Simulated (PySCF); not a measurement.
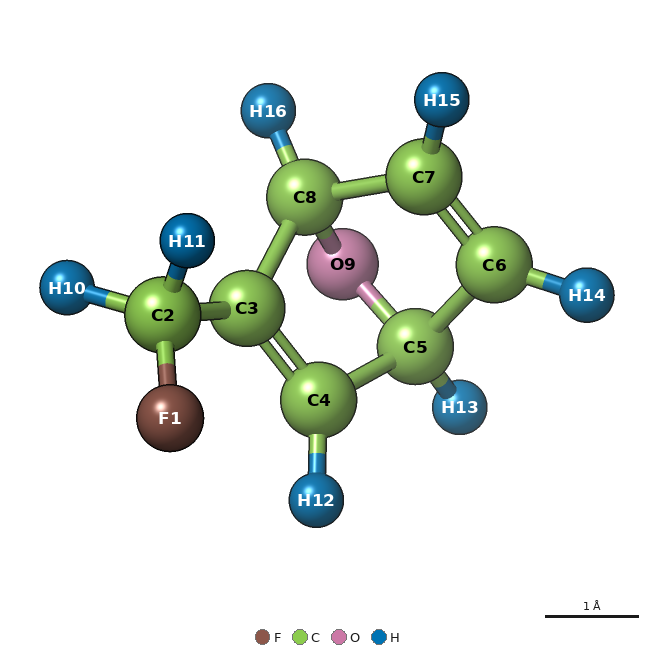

Orthographic view with a scale bar. Geometry: a frame of a GFN2-xTB molecular-dynamics simulation, not a minimum.

Write Cartesian coordinates in Å in the frame of the picture: x to the right, y up, z towards the viewer, origin at the mean of the atomic positions.

```xyz
16
C7H7FO
F   -1.68  -1.39   2.08
C   -1.75  -0.27   1.33
C   -0.85  -0.20   0.16
C   -0.07  -1.19  -0.27
C    0.97  -0.62  -1.22
C    1.82   0.27  -0.27
C    1.06   1.22   0.13
C   -0.22   1.00  -0.66
O    0.19   0.27  -1.82
H   -2.79   0.02   0.69
H   -1.49   0.53   1.98
H   -0.10  -2.27   0.04
H    1.45  -1.27  -1.97
H    2.82  -0.06  -0.05
H    1.26   2.05   0.82
H   -0.62   1.93  -0.98
```

The PBE0/pcSseg-1 NMR shielding run behind this (16 atoms in its input) took 66 s of wall time on one thread (processor not recorded).
